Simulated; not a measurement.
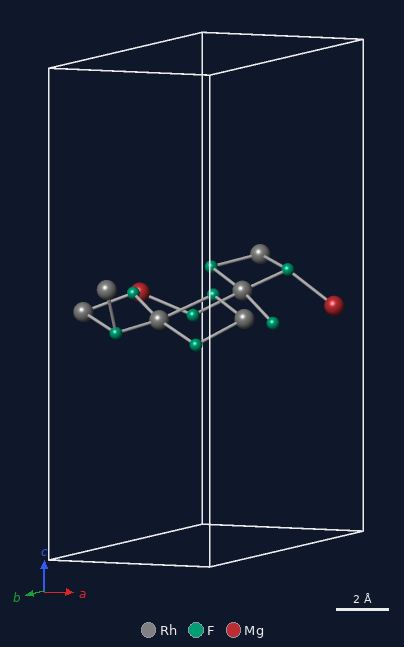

Ball-and-stick representation of a periodic structure, projected from the side at a slight tilt. Thin lines show the simulation cell, with boundary atoms drawn in all their periodic places.

MgRh2F4, a = 6.46 Å, b = 11.12 Å, c = 19.13 Å, α = 90.00°, β = 90.00°, γ = 105.67°.

Run with DFT, PAW plane waves, PBE+U and these settings: a cutoff energy of 420 eV, k-point mesh 3×2×1, Fermi-Dirac smearing of 0.011 eV, U_eff = 3.34 eV on Rh d, collinear spins. The state is ferrimagnetic, in a cell of 14 atoms.

### Is it conducting or gapped at this level?

A semiconductor at this level, with a gap of 0.52 eV on the k-mesh (the true edges may lie between mesh points, so the gap can be somewhat smaller).

The structure is a slab cut from a bulk structure, with the atoms shaken; no relaxation was done. The program was used for an electronic-structure calculation on it.

At this level of theory the cell isn't at rest (forces up to 4.2 eV/Å), so its distances can differ from those at equilibrium, the more so the softer the solid, and its magnetic state may change on relaxation.

Cost: the run behind this (14 atoms in its input) took 65 s (wall time) on 4 threads (processor not recorded). The program was a development build.
